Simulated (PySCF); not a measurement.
**C6H10OSi: density, localisation and related maps**

```tsv
atom	x (Å)	y (Å)	z (Å)
C	2.7658	0.1234	0.6219
C	1.7670	-0.3440	-0.4382
C	0.5659	0.5468	-0.4671
C	-0.7035	0.1957	-0.2379
C	-1.2008	-1.1356	0.0783
C	-2.5215	-1.1805	0.2551
O	-3.2361	-0.0321	0.1252
Si	-2.2650	1.2639	-0.2403
H	2.3112	0.0880	1.6096
H	3.0801	1.1461	0.4245
H	3.6467	-0.5148	0.6229
H	1.4800	-1.3760	-0.2390
H	2.2529	-0.3125	-1.4189
H	0.7836	1.5856	-0.6845
H	-0.5750	-2.0048	0.1662
H	-3.1151	-2.0477	0.4974
H	-2.6786	1.7805	-1.5408
H	-2.3663	2.2243	0.8539
```

Geometry: GFN2-xTB.

All numbers below come from PySCF, wB97X-D/def2-SVPD, SCF density, gas phase.

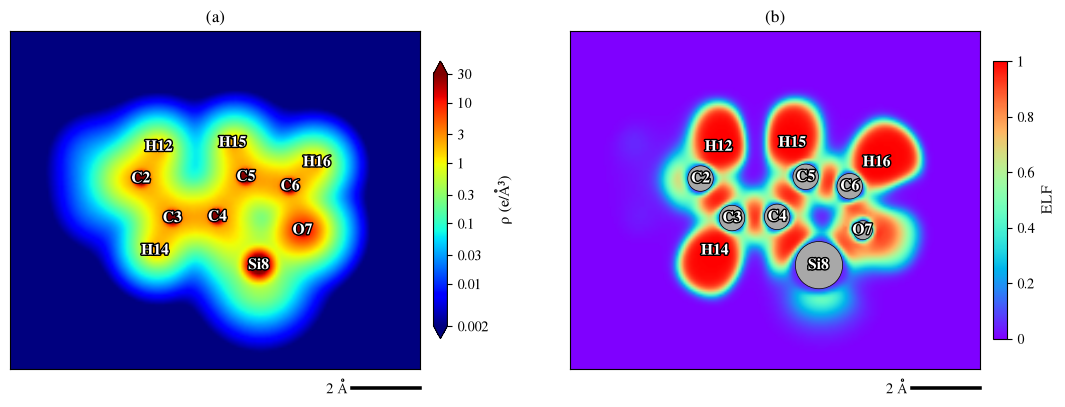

Figure 1. (a) electron density; (b) ELF on the plane of atoms C4, C5 and C6. Grey discs cover the atomic cores in the ELF map.

Describe what can be read from this map.

Atoms in the plane: C, O, Si and H. C–C (1.33 Å): ρ is about 2.3 e/Å³ halfway; the ELF peaks at about 0.95 between the atoms; a multiple bond. C–O (1.36 Å): ρ is about 2.3 e/Å³ halfway, with its minimum of 1.9 e/Å³ about 0.5 Å from C; the ELF peaks at about 0.90 between the atoms; a shared but strongly polarised pair. Si–O (1.66 Å): ρ is about 1.1 e/Å³ halfway; the ELF peaks at about 0.90 between the atoms: a shared but strongly polarised pair. C–Si (1.89 Å): the density is about 0.95 e/Å³ at the midpoint; the ELF peaks at about 0.95 between the atoms (a covalent bond). C–H (1.07 Å): ρ is about 2 e/Å³ halfway; the ELF climbs to about 1 towards the hydrogen, as it does in any bond to H; an ordinary covalent bond to hydrogen. The ELF also peaks beside O7, away from the bonds: lone-pair regions.

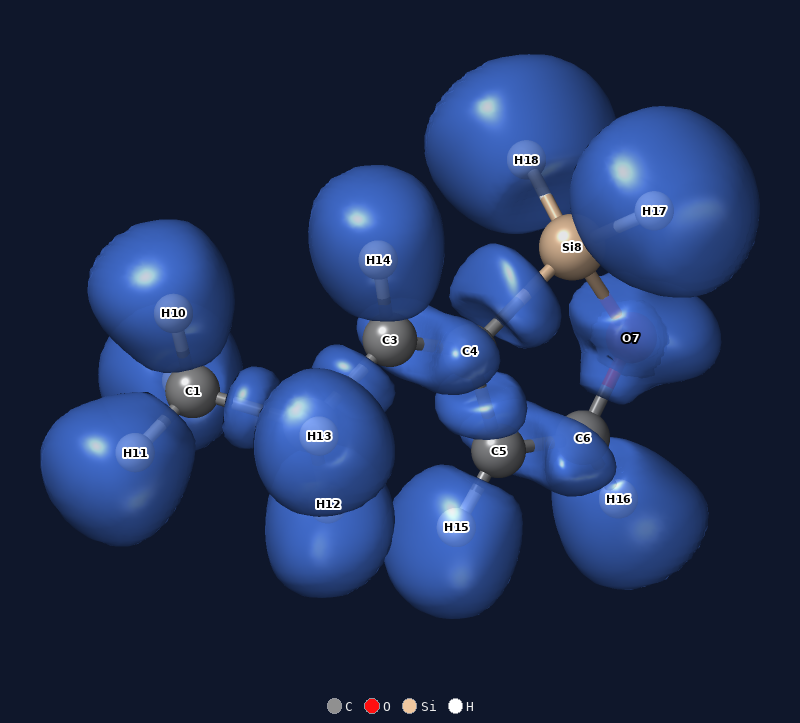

Figure 2. Isosurface of the electron localisation function at 0.75 (blue), seen at a tilt. Only the valence region is drawn (cores and ρ < 0.01 e/Å³ removed).

Where are the electrons localised?

The ELF exceeds this value in five regions between bonded C–C atoms (shared pairs), one region between bonded C–Si atoms (shared pairs), ten regions around hydrogen nuclei and one region on O in which the atom's valence shell and bonds are merged.

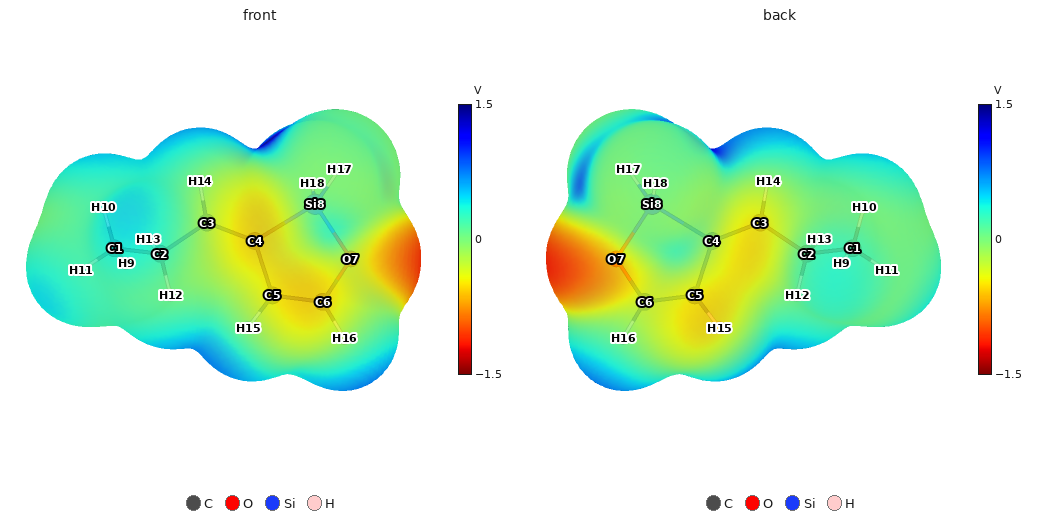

Figure 3. The molecular electrostatic potential painted on the density surface at 0.001 e/bohr³, seen from the front and from behind; the colour scale runs from red (negative) to blue (positive).

Describe the electrostatic potential map.

The most negative region (about −1.1 V) lies over O7, the most positive (about +1.3 V) over Si8. O7 is a likely acceptor of a hydrogen bond.

How polar is the molecule by this calculation?

Its dipole moment is 1.34 D.

Timing: the TDDFT wB97X-D/def2-SVPD run behind this (18 atoms in its input) took 70 s of wall time on one thread of Arm Neoverse V1, with a peak memory of 1.1 GiB. The host was shared, so the time is rough.
